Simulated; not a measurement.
# Band structure of ZrSeS

A single layer of ZrSeS with a hexagonal cell, 3.0 Å from its lowest to its highest nuclei, with a = 3.707 Å in the plane. The plot shows bands taken from a PBE calculation by the program (a plane-wave cutoff of 420 eV and 6 × 6 × 1 k-points). Dots are the computed points. Zero is the top of the valence band.

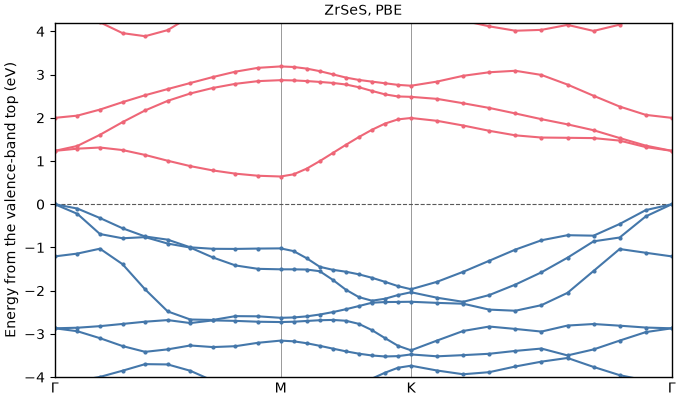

**Where on the path does the valence band peak?** At Γ.

**Where does the lowest empty state lie?** At M.

**Is the gap on this path direct, and how large is it?** Indirect, 0.64 eV; the smallest vertical gap is 1.23 eV.

PBE as a rule gives too small a gap, so the measured one is probably larger. Spin–orbit coupling isn't included.

Cost of the run (SCF and bands, PBE, ZrSeS, 3 atoms, k-mesh 6×6×1, cutoff 420 eV): 3.2 s of wall time on 4 threads of AMD EPYC 7R13 (Zen 3), shared host.
